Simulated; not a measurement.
Molecular dynamics, with input and output: CH$_{5}$ClSn (part 1 of 5)

System: CH$_{5}$ClSn.
Method: RKS PBE/def2-SVP.

It belongs to a series of runs on one base structure; here: dynamics from the highest image of the converged band. Figures and captions count atoms from 1; the log counts them from 0 in places.

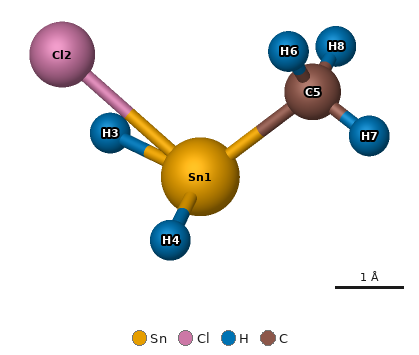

*The input geometry (ball-and-stick view, seen at a tilt; atoms are numbered from 1 in the order of the input). Sticks mark near contacts.*

Bond lengths as drawn: Cl–Sn 2.72 Å, C–H 1.11 Å, C–Sn 2.19 Å and H–Sn 1.76 to 1.83 Å.

**Input file**
```yaml
crystal:
  periodic: [false, false, false]
  atoms:
    - { symbol: Sn, position_ang: [0.257557, 0.085712, -0.528399] }
    - { symbol: Cl, position_ang: [1.3283, -0.271168, 1.947218] }
    - { symbol: H, position_ang: [1.859873, 0.092895, 0.364974] }
    - { symbol: H, position_ang: [-0.914386, 1.351451, -0.18427] }
    - { symbol: C, position_ang: [-0.963199, -1.719596, -0.725557] }
    - { symbol: H, position_ang: [-1.535555, -1.852035, 0.213456] }
    - { symbol: H, position_ang: [-1.671726, -1.590119, -1.567721] }
    - { symbol: H, position_ang: [-0.323165, -2.602641, -0.906202] }
basis:
  gaussian: { orbitals: def2-SVP }
hamiltonian:
  xc: pbe
md:
  timestep: 0.5
  n_steps: 200
  ensemble: nve
  temperature: 300.0
  initial_velocities: maxwell_boltzmann
  seed: 5727
```

Run on 1 thread of Intel Xeon @ 2.50GHz (Skylake/Cascade Lake), 189 GiB of memory available, shared host.

Run as:
```bash
dft run input.yaml --threads 1 --pin off --max-ram 2048MiB --backend cpu --events-out ev --progress --plain --runs-dir out
```

**The program's output**
```
Engine: dft, x86_64-unknown-linux-gnu
Functional definition: PBE
  parameter kappa = 0.804
  parameter beta = 0.06672455060314922
  exchange = pbe_x(kappa = kappa, mu = beta*pi^2/3)
  correlation = pbe_c(beta = beta)
934 factors; their error is unknown
mean field evaluation 1: about -19452.0136 eV, gradient 5.5e1 eV
mean field evaluation 2: about -19431.4880 eV, gradient 8.8e1 eV
mean field evaluation 4: about -19458.8193 eV, gradient 1.6e1 eV
mean field evaluation 8: about -19459.8864 eV, gradient 2.7e-1 eV
mean field evaluation 16: about -19459.8596 eV, gradient 1.0e-4 eV
mean field -19459.85955690 eV, -715.1366483494 hartree, gradient 2.7e-5 eV, S^2 0.000000; 0 other end points of the search recorded, 0 dependent functions left out
the calculation of the forces begins
reference -19459.85959297 eV, -715.1366496752 hartree; 25, 25 occupied and 58, 58 virtual orbitals, 934 factors
md step     0: t =     0.00 fs  T =   300.0 K  F+E_penalty+E_count = -19459.85955690 eV  E_kin = 0.232668 eV  conserved = -19459.62688890 eV  (27 SCF iters)
these checks for a lower state are left out or cut short: starts, cluster_reference, orbital_swaps, neighbouring_geometries, increment
934 factors; their error is unknown
mean field -19459.85747102 eV, -715.1365716948 hartree, gradient 1.5e-5 eV, S^2 0.000000; 0 other end points of the search recorded, 0 dependent functions left out
the calculation of the forces begins
reference -19459.85750709 eV, -715.1365730205 hartree; 25, 25 occupied and 58, 58 virtual orbitals, 934 factors
md step     1: t =     0.50 fs  T =   297.3 K  F+E_penalty+E_count = -19459.85747102 eV  E_kin = 0.230586 eV  conserved = -19459.62688550 eV  (30 SCF iters)
[... from here on the SCF iterations and repeated set-up lines of each step are left out, up to the last step ...]
md step     2: t =     1.00 fs  T =   289.3 K  F+E_penalty+E_count = -19459.85123652 eV  E_kin = 0.224376 eV  conserved = -19459.62686075 eV  (30 SCF iters)
md step     3: t =     1.50 fs  T =   276.5 K  F+E_penalty+E_count = -19459.84127470 eV  E_kin = 0.214458 eV  conserved = -19459.62681652 eV  (29 SCF iters)
md step     4: t =     2.00 fs  T =   259.9 K  F+E_penalty+E_count = -19459.82831158 eV  E_kin = 0.201554 eV  conserved = -19459.62675743 eV  (30 SCF iters)
md step     5: t =     2.50 fs  T =   240.6 K  F+E_penalty+E_count = -19459.81330393 eV  E_kin = 0.186614 eV  conserved = -19459.62668990 eV  (30 SCF iters)
md step     6: t =     3.00 fs  T =   220.1 K  F+E_penalty+E_count = -19459.79733682 eV  E_kin = 0.170716 eV  conserved = -19459.62662107 eV  (29 SCF iters)
md step     7: t =     3.50 fs  T =   199.8 K  F+E_penalty+E_count = -19459.78151064 eV  E_kin = 0.154953 eV  conserved = -19459.62655763 eV  (29 SCF iters)
md step     8: t =     4.00 fs  T =   180.9 K  F+E_penalty+E_count = -19459.76683581 eV  E_kin = 0.140331 eV  conserved = -19459.62650487 eV  (30 SCF iters)
md step     9: t =     4.50 fs  T =   164.6 K  F+E_penalty+E_count = -19459.75415016 eV  E_kin = 0.127684 eV  conserved = -19459.62646606 eV  (30 SCF iters)
md step    10: t =     5.00 fs  T =   151.7 K  F+E_penalty+E_count = -19459.74406871 eV  E_kin = 0.117626 eV  conserved = -19459.62644230 eV  (30 SCF iters)
md step    11: t =     5.50 fs  T =   142.5 K  F+E_penalty+E_count = -19459.73696816 eV  E_kin = 0.110536 eV  conserved = -19459.62643255 eV  (30 SCF iters)
md step    12: t =     6.00 fs  T =   137.4 K  F+E_penalty+E_count = -19459.73300273 eV  E_kin = 0.106568 eV  conserved = -19459.62643458 eV  (30 SCF iters)
md step    13: t =     6.50 fs  T =   136.3 K  F+E_penalty+E_count = -19459.73214026 eV  E_kin = 0.105695 eV  conserved = -19459.62644566 eV  (30 SCF iters)
md step    14: t =     7.00 fs  T =   138.9 K  F+E_penalty+E_count = -19459.73420510 eV  E_kin = 0.107742 eV  conserved = -19459.62646356 eV  (30 SCF iters)
md step    15: t =     7.50 fs  T =   145.0 K  F+E_penalty+E_count = -19459.73891263 eV  E_kin = 0.112425 eV  conserved = -19459.62648727 eV  (29 SCF iters)
md step    16: t =     8.00 fs  T =   153.9 K  F+E_penalty+E_count = -19459.74588444 eV  E_kin = 0.119367 eV  conserved = -19459.62651712 eV  (30 SCF iters)
md step    17: t =     8.50 fs  T =   165.2 K  F+E_penalty+E_count = -19459.75464215 eV  E_kin = 0.128088 eV  conserved = -19459.62655437 eV  (30 SCF iters)
md step    18: t =     9.00 fs  T =   177.9 K  F+E_penalty+E_count = -19459.76458864 eV  E_kin = 0.137989 eV  conserved = -19459.62659984 eV  (28 SCF iters)
md step    19: t =     9.50 fs  T =   191.3 K  F+E_penalty+E_count = -19459.77499646 eV  E_kin = 0.148344 eV  conserved = -19459.62665261 eV  (30 SCF iters)
md step    20: t =    10.00 fs  T =   204.1 K  F+E_penalty+E_count = -19459.78502526 eV  E_kin = 0.158316 eV  conserved = -19459.62670889 eV  (29 SCF iters)
md step    21: t =    10.50 fs  T =   215.4 K  F+E_penalty+E_count = -19459.79378278 eV  E_kin = 0.167021 eV  conserved = -19459.62676196 eV  (30 SCF iters)
md step    22: t =    11.00 fs  T =   223.9 K  F+E_penalty+E_count = -19459.80042795 eV  E_kin = 0.173623 eV  conserved = -19459.62680460 eV  (30 SCF iters)
md step    23: t =    11.50 fs  T =   228.8 K  F+E_penalty+E_count = -19459.80429080 eV  E_kin = 0.177461 eV  conserved = -19459.62682962 eV  (30 SCF iters)
md step    24: t =    12.00 fs  T =   229.7 K  F+E_penalty+E_count = -19459.80498157 eV  E_kin = 0.178149 eV  conserved = -19459.62683294 eV  (30 SCF iters)
md step    25: t =    12.50 fs  T =   226.5 K  F+E_penalty+E_count = -19459.80245415 eV  E_kin = 0.175640 eV  conserved = -19459.62681439 eV  (30 SCF iters)
md step    26: t =    13.00 fs  T =   219.5 K  F+E_penalty+E_count = -19459.79700784 eV  E_kin = 0.170230 eV  conserved = -19459.62677759 eV  (30 SCF iters)
md step    27: t =    13.50 fs  T =   209.5 K  F+E_penalty+E_count = -19459.78922923 eV  E_kin = 0.162500 eV  conserved = -19459.62672914 eV  (30 SCF iters)
md step    28: t =    14.00 fs  T =   197.6 K  F+E_penalty+E_count = -19459.77988991 eV  E_kin = 0.153214 eV  conserved = -19459.62667641 eV  (30 SCF iters)
md step    29: t =    14.50 fs  T =   184.6 K  F+E_penalty+E_count = -19459.76982790 eV  E_kin = 0.143202 eV  conserved = -19459.62662620 eV  (30 SCF iters)
md step    30: t =    15.00 fs  T =   171.8 K  F+E_penalty+E_count = -19459.75983816 eV  E_kin = 0.133254 eV  conserved = -19459.62658384 eV  (30 SCF iters)
md step    31: t =    15.50 fs  T =   159.9 K  F+E_penalty+E_count = -19459.75059214 eV  E_kin = 0.124040 eV  conserved = -19459.62655164 eV  (30 SCF iters)
md step    32: t =    16.00 fs  T =   149.7 K  F+E_penalty+E_count = -19459.74260048 eV  E_kin = 0.116071 eV  conserved = -19459.62652915 eV  (30 SCF iters)
md step    33: t =    16.50 fs  T =   141.5 K  F+E_penalty+E_count = -19459.73622024 eV  E_kin = 0.109707 eV  conserved = -19459.62651362 eV  (30 SCF iters)
md step    34: t =    17.00 fs  T =   135.6 K  F+E_penalty+E_count = -19459.73169898 eV  E_kin = 0.105198 eV  conserved = -19459.62650099 eV  (30 SCF iters)
md step    35: t =    17.50 fs  T =   132.5 K  F+E_penalty+E_count = -19459.72923897 eV  E_kin = 0.102752 eV  conserved = -19459.62648736 eV  (30 SCF iters)
md step    36: t =    18.00 fs  T =   132.3 K  F+E_penalty+E_count = -19459.72905793 eV  E_kin = 0.102587 eV  conserved = -19459.62647066 eV  (30 SCF iters)
md step    37: t =    18.50 fs  T =   135.3 K  F+E_penalty+E_count = -19459.73142048 eV  E_kin = 0.104969 eV  conserved = -19459.62645189 eV  (29 SCF iters)
md step    38: t =    19.00 fs  T =   142.1 K  F+E_penalty+E_count = -19459.73662095 eV  E_kin = 0.110186 eV  conserved = -19459.62643542 eV  (30 SCF iters)
md step    39: t =    19.50 fs  T =   152.8 K  F+E_penalty+E_count = -19459.74491407 eV  E_kin = 0.118486 eV  conserved = -19459.62642797 eV  (30 SCF iters)
md step    40: t =    20.00 fs  T =   167.6 K  F+E_penalty+E_count = -19459.75641134 eV  E_kin = 0.129975 eV  conserved = -19459.62643613 eV  (30 SCF iters)
md step    41: t =    20.50 fs  T =   186.3 K  F+E_penalty+E_count = -19459.77098078 eV  E_kin = 0.144517 eV  conserved = -19459.62646353 eV  (30 SCF iters)
md step    42: t =    21.00 fs  T =   208.5 K  F+E_penalty+E_count = -19459.78819366 eV  E_kin = 0.161685 eV  conserved = -19459.62650884 eV  (30 SCF iters)
md step    43: t =    21.50 fs  T =   233.1 K  F+E_penalty+E_count = -19459.80734805 eV  E_kin = 0.180782 eV  conserved = -19459.62656566 eV  (30 SCF iters)
md step    44: t =    22.00 fs  T =   259.1 K  F+E_penalty+E_count = -19459.82757031 eV  E_kin = 0.200946 eV  conserved = -19459.62662430 eV  (30 SCF iters)
md step    45: t =    22.50 fs  T =   285.3 K  F+E_penalty+E_count = -19459.84796595 eV  E_kin = 0.221291 eV  conserved = -19459.62667479 eV  (30 SCF iters)
md step    46: t =    23.00 fs  T =   310.8 K  F+E_penalty+E_count = -19459.86777423 eV  E_kin = 0.241064 eV  conserved = -19459.62670974 eV  (29 SCF iters)
md step    47: t =    23.50 fs  T =   334.9 K  F+E_penalty+E_count = -19459.88648402 eV  E_kin = 0.259758 eV  conserved = -19459.62672561 eV  (30 SCF iters)
md step    48: t =    24.00 fs  T =   357.4 K  F+E_penalty+E_count = -19459.90388743 eV  E_kin = 0.277164 eV  conserved = -19459.62672297 eV  (30 SCF iters)
md step    49: t =    24.50 fs  T =   378.3 K  F+E_penalty+E_count = -19459.92006904 eV  E_kin = 0.293363 eV  conserved = -19459.62670557 eV  (30 SCF iters)
md step    50: t =    25.00 fs  T =   398.0 K  F+E_penalty+E_count = -19459.93534544 eV  E_kin = 0.308667 eV  conserved = -19459.62667868 eV  (30 SCF iters)
md step    51: t =    25.50 fs  T =   417.2 K  F+E_penalty+E_count = -19459.95017916 eV  E_kin = 0.323531 eV  conserved = -19459.62664784 eV  (30 SCF iters)
md step    52: t =    26.00 fs  T =   436.4 K  F+E_penalty+E_count = -19459.96509008 eV  E_kin = 0.338473 eV  conserved = -19459.62661748 eV  (30 SCF iters)
md step    53: t =    26.50 fs  T =   456.4 K  F+E_penalty+E_count = -19459.98058474 eV  E_kin = 0.353995 eV  conserved = -19459.62659015 eV  (28 SCF iters)
md step    54: t =    27.00 fs  T =   477.8 K  F+E_penalty+E_count = -19459.99711745 eV  E_kin = 0.370551 eV  conserved = -19459.62656603 eV  (29 SCF iters)
md step    55: t =    27.50 fs  T =   501.0 K  F+E_penalty+E_count = -19460.01508983 eV  E_kin = 0.388547 eV  conserved = -19459.62654307 eV  (29 SCF iters)
md step    56: t =    28.00 fs  T =   526.5 K  F+E_penalty+E_count = -19460.03488699 eV  E_kin = 0.408369 eV  conserved = -19459.62651767 eV  (29 SCF iters)
md step    57: t =    28.50 fs  T =   555.0 K  F+E_penalty+E_count = -19460.05693849 eV  E_kin = 0.430452 eV  conserved = -19459.62648603 eV  (28 SCF iters)
md step    58: t =    29.00 fs  T =   587.1 K  F+E_penalty+E_count = -19460.08178136 eV  E_kin = 0.455335 eV  conserved = -19459.62644602 eV  (29 SCF iters)
md step    59: t =    29.50 fs  T =   623.7 K  F+E_penalty+E_count = -19460.11009470 eV  E_kin = 0.483695 eV  conserved = -19459.62639933 eV  (29 SCF iters)
md step    60: t =    30.00 fs  T =   665.7 K  F+E_penalty+E_count = -19460.14267425 eV  E_kin = 0.516322 eV  conserved = -19459.62635263 eV  (28 SCF iters)
md step    61: t =    30.50 fs  T =   714.3 K  F+E_penalty+E_count = -19460.18032874 eV  E_kin = 0.554012 eV  conserved = -19459.62631718 eV  (29 SCF iters)
md step    62: t =    31.00 fs  T =   770.3 K  F+E_penalty+E_count = -19460.22370520 eV  E_kin = 0.597399 eV  conserved = -19459.62630613 eV  (29 SCF iters)
md step    63: t =    31.50 fs  T =   833.9 K  F+E_penalty+E_count = -19460.27308396 eV  E_kin = 0.646753 eV  conserved = -19459.62633084 eV  (28 SCF iters)
md step    64: t =    32.00 fs  T =   904.9 K  F+E_penalty+E_count = -19460.32820470 eV  E_kin = 0.701808 eV  conserved = -19459.62639654 eV  (28 SCF iters)
md step    65: t =    32.50 fs  T =   982.1 K  F+E_penalty+E_count = -19460.38818596 eV  E_kin = 0.761686 eV  conserved = -19459.62650044 eV  (28 SCF iters)
md step    66: t =    33.00 fs  T =  1063.7 K  F+E_penalty+E_count = -19460.45157037 eV  E_kin = 0.824938 eV  conserved = -19459.62663190 eV  (27 SCF iters)
md step    67: t =    33.50 fs  T =  1147.2 K  F+E_penalty+E_count = -19460.51649015 eV  E_kin = 0.889714 eV  conserved = -19459.62677587 eV  (27 SCF iters)
md step    68: t =    34.00 fs  T =  1230.1 K  F+E_penalty+E_count = -19460.58090527 eV  E_kin = 0.953989 eV  conserved = -19459.62691587 eV  (26 SCF iters)
md step    69: t =    34.50 fs  T =  1309.8 K  F+E_penalty+E_count = -19460.64285243 eV  E_kin = 1.015813 eV  conserved = -19459.62703942 eV  (26 SCF iters)
md step    70: t =    35.00 fs  T =  1384.2 K  F+E_penalty+E_count = -19460.70063894 eV  E_kin = 1.073500 eV  conserved = -19459.62713926 eV  (26 SCF iters)
md step    71: t =    35.50 fs  T =  1451.5 K  F+E_penalty+E_count = -19460.75295380 eV  E_kin = 1.125741 eV  conserved = -19459.62721308 eV  (26 SCF iters)
md step    72: t =    36.00 fs  T =  1510.7 K  F+E_penalty+E_count = -19460.79889662 eV  E_kin = 1.171634 eV  conserved = -19459.62726257 eV  (26 SCF iters)
md step    73: t =    36.50 fs  T =  1561.0 K  F+E_penalty+E_count = -19460.83793936 eV  E_kin = 1.210647 eV  conserved = -19459.62729276 eV  (26 SCF iters)
md step    74: t =    37.00 fs  T =  1602.1 K  F+E_penalty+E_count = -19460.86984403 eV  E_kin = 1.242535 eV  conserved = -19459.62730924 eV  (26 SCF iters)
md step    75: t =    37.50 fs  T =  1634.0 K  F+E_penalty+E_count = -19460.89457383 eV  E_kin = 1.267259 eV  conserved = -19459.62731510 eV  (27 SCF iters)
md step    76: t =    38.00 fs  T =  1656.8 K  F+E_penalty+E_count = -19460.91222873 eV  E_kin = 1.284915 eV  conserved = -19459.62731338 eV  (27 SCF iters)
md step    77: t =    38.50 fs  T =  1670.7 K  F+E_penalty+E_count = -19460.92300247 eV  E_kin = 1.295698 eV  conserved = -19459.62730445 eV  (27 SCF iters)
md step    78: t =    39.00 fs  T =  1676.1 K  F+E_penalty+E_count = -19460.92717807 eV  E_kin = 1.299892 eV  conserved = -19459.62728578 eV  (26 SCF iters)
md step    79: t =    39.50 fs  T =  1673.5 K  F+E_penalty+E_count = -19460.92516839 eV  E_kin = 1.297915 eV  conserved = -19459.62725314 eV  (27 SCF iters)
md step    80: t =    40.00 fs  T =  1663.8 K  F+E_penalty+E_count = -19460.91758036 eV  E_kin = 1.290376 eV  conserved = -19459.62720423 eV  (27 SCF iters)
md step    81: t =    40.50 fs  T =  1648.0 K  F+E_penalty+E_count = -19460.90525486 eV  E_kin = 1.278115 eV  conserved = -19459.62714007 eV  (27 SCF iters)
md step    82: t =    41.00 fs  T =  1627.5 K  F+E_penalty+E_count = -19460.88925741 eV  E_kin = 1.262193 eV  conserved = -19459.62706438 eV  (27 SCF iters)
md step    83: t =    41.50 fs  T =  1603.8 K  F+E_penalty+E_count = -19460.87081748 eV  E_kin = 1.243833 eV  conserved = -19459.62698487 eV  (27 SCF iters)
md step    84: t =    42.00 fs  T =  1578.6 K  F+E_penalty+E_count = -19460.85120405 eV  E_kin = 1.224291 eV  conserved = -19459.62691309 eV  (27 SCF iters)
md step    85: t =    42.50 fs  T =  1553.3 K  F+E_penalty+E_count = -19460.83154621 eV  E_kin = 1.204685 eV  conserved = -19459.62686104 eV  (27 SCF iters)
md step    86: t =    43.00 fs  T =  1529.0 K  F+E_penalty+E_count = -19460.81265569 eV  E_kin = 1.185821 eV  conserved = -19459.62683482 eV  (27 SCF iters)
md step    87: t =    43.50 fs  T =  1506.1 K  F+E_penalty+E_count = -19460.79492590 eV  E_kin = 1.168091 eV  conserved = -19459.62683504 eV  (27 SCF iters)
md step    88: t =    44.00 fs  T =  1484.7 K  F+E_penalty+E_count = -19460.77832255 eV  E_kin = 1.151465 eV  conserved = -19459.62685715 eV  (27 SCF iters)
md step    89: t =    44.50 fs  T =  1464.2 K  F+E_penalty+E_count = -19460.76246007 eV  E_kin = 1.135568 eV  conserved = -19459.62689209 eV  (27 SCF iters)
md step    90: t =    45.00 fs  T =  1443.9 K  F+E_penalty+E_count = -19460.74674809 eV  E_kin = 1.119820 eV  conserved = -19459.62692804 eV  (27 SCF iters)
md step    91: t =    45.50 fs  T =  1423.0 K  F+E_penalty+E_count = -19460.73057223 eV  E_kin = 1.103617 eV  conserved = -19459.62695536 eV  (28 SCF iters)
md step    92: t =    46.00 fs  T =  1400.9 K  F+E_penalty+E_count = -19460.71344698 eV  E_kin = 1.086479 eV  conserved = -19459.62696829 eV  (28 SCF iters)
md step    93: t =    46.50 fs  T =  1377.2 K  F+E_penalty+E_count = -19460.69510493 eV  E_kin = 1.068139 eV  conserved = -19459.62696576 eV  (27 SCF iters)
md step    94: t =    47.00 fs  T =  1352.0 K  F+E_penalty+E_count = -19460.67551795 eV  E_kin = 1.048568 eV  conserved = -19459.62694980 eV  (27 SCF iters)
md step    95: t =    47.50 fs  T =  1325.4 K  F+E_penalty+E_count = -19460.65486532 eV  E_kin = 1.027941 eV  conserved = -19459.62692476 eV  (27 SCF iters)
md step    96: t =    48.00 fs  T =  1297.9 K  F+E_penalty+E_count = -19460.63346154 eV  E_kin = 1.006565 eV  conserved = -19459.62689646 eV  (28 SCF iters)
md step    97: t =    48.50 fs  T =  1269.8 K  F+E_penalty+E_count = -19460.61166232 eV  E_kin = 0.984792 eV  conserved = -19459.62687071 eV  (27 SCF iters)
md step    98: t =    49.00 fs  T =  1241.6 K  F+E_penalty+E_count = -19460.58977630 eV  E_kin = 0.962926 eV  conserved = -19459.62685079 eV  (28 SCF iters)
md step    99: t =    49.50 fs  T =  1213.5 K  F+E_penalty+E_count = -19460.56801234 eV  E_kin = 0.941175 eV  conserved = -19459.62683716 eV  (27 SCF iters)
md step   100: t =    50.00 fs  T =  1185.8 K  F+E_penalty+E_count = -19460.54647628 eV  E_kin = 0.919649 eV  conserved = -19459.62682679 eV  (27 SCF iters)
md step   101: t =    50.50 fs  T =  1158.4 K  F+E_penalty+E_count = -19460.52522076 eV  E_kin = 0.898407 eV  conserved = -19459.62681386 eV  (27 SCF iters)
md step   102: t =    51.00 fs  T =  1131.5 K  F+E_penalty+E_count = -19460.50433816 eV  E_kin = 0.877546 eV  conserved = -19459.62679199 eV  (27 SCF iters)
md step   103: t =    51.50 fs  T =  1105.4 K  F+E_penalty+E_count = -19460.48407042 eV  E_kin = 0.857316 eV  conserved = -19459.62675458 eV  (27 SCF iters)
md step   104: t =    52.00 fs  T =  1080.8 K  F+E_penalty+E_count = -19460.46490985 eV  E_kin = 0.838210 eV  conserved = -19459.62669958 eV  (28 SCF iters)
md step   105: t =    52.50 fs  T =  1058.6 K  F+E_penalty+E_count = -19460.44764440 eV  E_kin = 0.821016 eV  conserved = -19459.62662851 eV  (27 SCF iters)
md step   106: t =    53.00 fs  T =  1040.3 K  F+E_penalty+E_count = -19460.43332768 eV  E_kin = 0.806778 eV  conserved = -19459.62654929 eV  (28 SCF iters)
md step   107: t =    53.50 fs  T =  1027.2 K  F+E_penalty+E_count = -19460.42315596 eV  E_kin = 0.796682 eV  conserved = -19459.62647423 eV  (27 SCF iters)
md step   108: t =    54.00 fs  T =  1021.0 K  F+E_penalty+E_count = -19460.41827535 eV  E_kin = 0.791858 eV  conserved = -19459.62641716 eV  (27 SCF iters)
md step   109: t =    54.50 fs  T =  1022.7 K  F+E_penalty+E_count = -19460.41956439 eV  E_kin = 0.793175 eV  conserved = -19459.62638959 eV  (27 SCF iters)
md step   110: t =    55.00 fs  T =  1032.9 K  F+E_penalty+E_count = -19460.42744963 eV  E_kin = 0.801052 eV  conserved = -19459.62639799 eV  (28 SCF iters)
md step   111: t =    55.50 fs  T =  1051.3 K  F+E_penalty+E_count = -19460.44180215 eV  E_kin = 0.815360 eV  conserved = -19459.62644183 eV  (27 SCF iters)
md step   112: t =    56.00 fs  T =  1077.2 K  F+E_penalty+E_count = -19460.46194107 eV  E_kin = 0.835426 eV  conserved = -19459.62651470 eV  (27 SCF iters)
md step   113: t =    56.50 fs  T =  1109.0 K  F+E_penalty+E_count = -19460.48673404 eV  E_kin = 0.860128 eV  conserved = -19459.62660582 eV  (27 SCF iters)
```

Time and hardware: the PBE/def2-SVP dynamics run behind this (8 atoms in its input) took 13 min on one thread of Intel Xeon at 2.5 GHz (Skylake/Cascade Lake). The machine was shared, and the program was a development build.
